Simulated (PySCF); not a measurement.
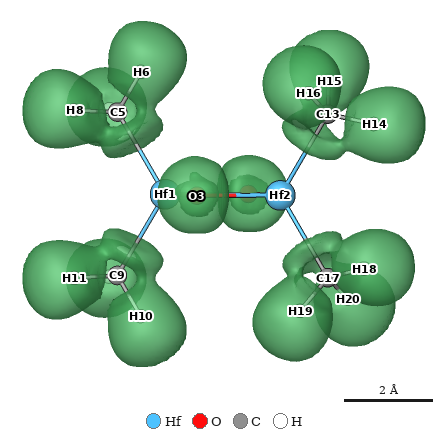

Figure. C4H12Hf2O2 (Hf2(O)2(CH3)4). Isosurface of the ELF at 0.75 (green), seen at a tilt. Core shells and regions of very low density are left out.

Core potentials replace the inner electrons of Hf.

Level of theory: RKS PBE0, Hf def2-SVP with ECP60, O def2-SVP, C def2-SVP, H def2-SVP; non-relativistic Hamiltonian with scalar-relativistic core potentials where named; density fitting (PySCF).

```yaml
atoms:
  - { symbol: Hf, position_ang: [0.0000, 0.0000, 1.4841] }
  - { symbol: Hf, position_ang: [0.0000, 0.0000, -1.4835] }
  - { symbol: O, position_ang: [1.2940, 0.0066, 0.0010] }
  - { symbol: O, position_ang: [-1.2940, -0.0066, 0.0010] }
  - { symbol: C, position_ang: [-0.0093, 1.8746, 2.7116] }
  - { symbol: H, position_ang: [-0.0117, 2.8028, 2.1134] }
  - { symbol: H, position_ang: [-0.8968, 1.9199, 3.3721] }
  - { symbol: H, position_ang: [0.8759, 1.9262, 3.3746] }
  - { symbol: C, position_ang: [0.0093, -1.8746, 2.7116] }
  - { symbol: H, position_ang: [0.0117, -2.8028, 2.1134] }
  - { symbol: H, position_ang: [0.8968, -1.9199, 3.3721] }
  - { symbol: H, position_ang: [-0.8759, -1.9262, 3.3746] }
  - { symbol: C, position_ang: [-0.0019, 1.8772, -2.7075] }
  - { symbol: H, position_ang: [-0.2486, 1.6540, -3.7639] }
  - { symbol: H, position_ang: [-0.7343, 2.6284, -2.3608] }
  - { symbol: H, position_ang: [0.9841, 2.3783, -2.7118] }
  - { symbol: C, position_ang: [0.0019, -1.8772, -2.7075] }
  - { symbol: H, position_ang: [0.2486, -1.6540, -3.7639] }
  - { symbol: H, position_ang: [0.7343, -2.6284, -2.3608] }
  - { symbol: H, position_ang: [-0.9841, -2.3783, -2.7118] }
```

> Describe the localisation domains.

The surface consists of two regions wrapped around O (the valence shell of each) and four joined regions spread over several atoms (C, H), in which their bonds and any lone pairs are merged. Profiles from the grid: Hf–O (1.97 Å): the ELF peaks at about 0.85 in the valence shell of O, 0.6 Å from its nucleus, and drops to about 0.25 between the two atoms. C–Hf (2.24 Å): the ELF peaks at about 0.95 in the valence shell of C, 0.7 Å from its nucleus, and is about 0.45 at the midpoint.

Run time: the PySCF run behind this (20 atoms in its input) took 18 s of wall time on 4 threads of Arm Neoverse V1. The host was shared with other jobs, which can slow a run.
